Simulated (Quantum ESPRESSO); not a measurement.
# GaS: electron bands

A single layer of GaS with a hexagonal cell, 4.6 Å from its lowest to its highest nuclei, a = 3.630 Å in the plane. The bands below were taken from a PBE calculation with spin–orbit coupling by Quantum ESPRESSO (a plane-wave cutoff of 1415 eV). Dots are the computed points. Zero is the top of the valence band.

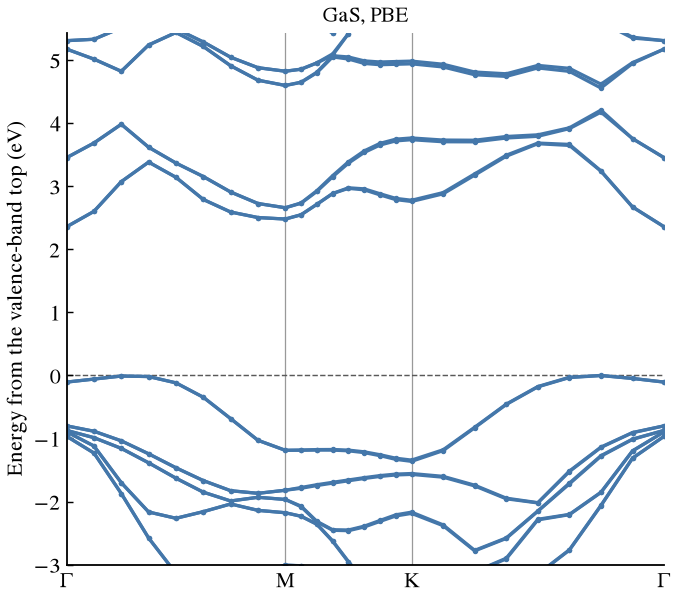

**Where on the path does the valence band peak?** Between Γ and K (about 25 % of the way from Γ). Another maximum, between Γ and M (about 25 % of the way from Γ), lies only 10 meV lower.

**Where does the lowest empty state lie?** At Γ.

**Is the gap on this path direct, and how large is it?** Indirect, 2.36 eV; the smallest vertical gap is 2.46 eV.

PBE as a rule gives too small a gap, so the measured one is probably larger.

Measured cost of this study's runs, whether or not they are used above (Quantum ESPRESSO's pw.x, PBE, spin-orbit, GaS, 4 atoms, cutoff 104 Ry), all on 8 MPI ranks of Intel Xeon 6975P-C (Granite Rapids), shared host:

| run | k-mesh | wall time |
| --- | --- | --- |
| SCF | 9×9×1 | 2.9 min |
| bands at fixed density | – | 88 s |

Each time is that of one step. Some steps read the files of earlier runs, which need not all be listed here.

[This study's Quantum ESPRESSO runs used version 7.5.]
